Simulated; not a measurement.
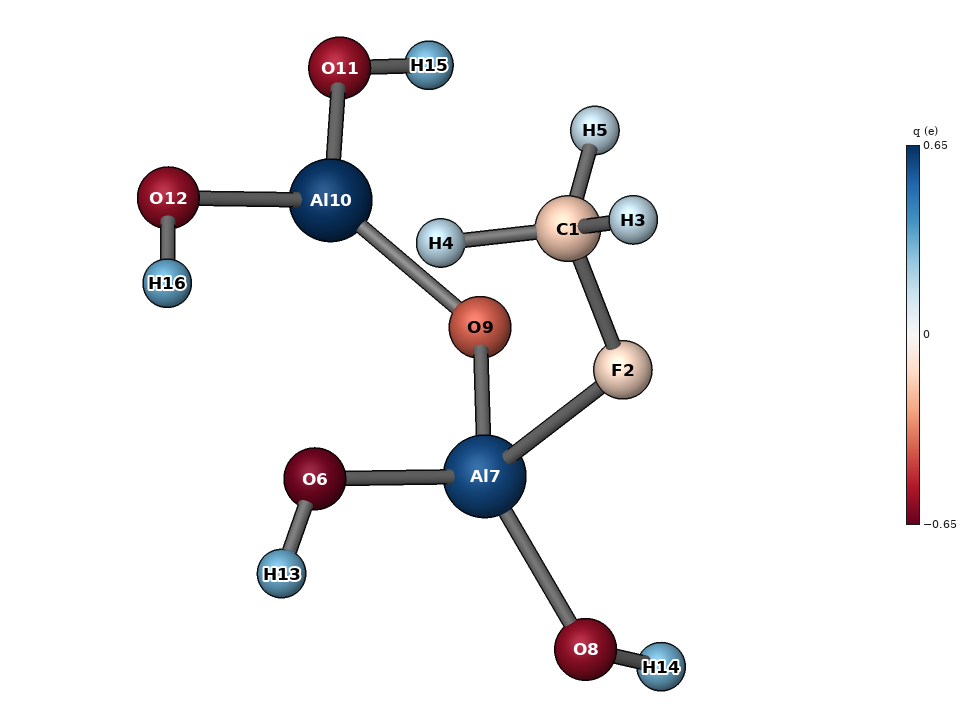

Atoms are coloured by their Mulliken charges. Computed geometry: PBE0-D4/def2-TZVP optimisation. No frequency run is at hand to confirm it as a minimum. Method: RKS PBE0-D4/def2-TZVP.

### Which atom carries the highest charge (most positive or least negative)?

Al10 (0.63 e).

### And the lowest?

O6 (−0.62 e).

Give the Mulliken charges atom by atom.

| atom | value (e) |
| --- | --- |
| C1 | −0.16 |
| F2 | −0.13 |
| H3 | 0.16 |
| H4 | 0.18 |
| H5 | 0.15 |
| O6 | −0.62 |
| Al7 | 0.59 |
| O8 | −0.57 |
| O9 | −0.39 |
| Al10 | 0.63 |
| O11 | −0.56 |
| O12 | −0.56 |
| H13 | 0.32 |
| H14 | 0.31 |
| H15 | 0.32 |
| H16 | 0.33 |

Mulliken values depend strongly on the basis set and can even reverse the polarity of a bond.

Timing: the PBE0-D4/def2-TZVP relaxation behind this (16 atoms in its input) took 2.4 min of wall time on one NVIDIA H100 GPU, with 4 threads (processor not recorded). The GPU was shared with other jobs. The program was a development build.
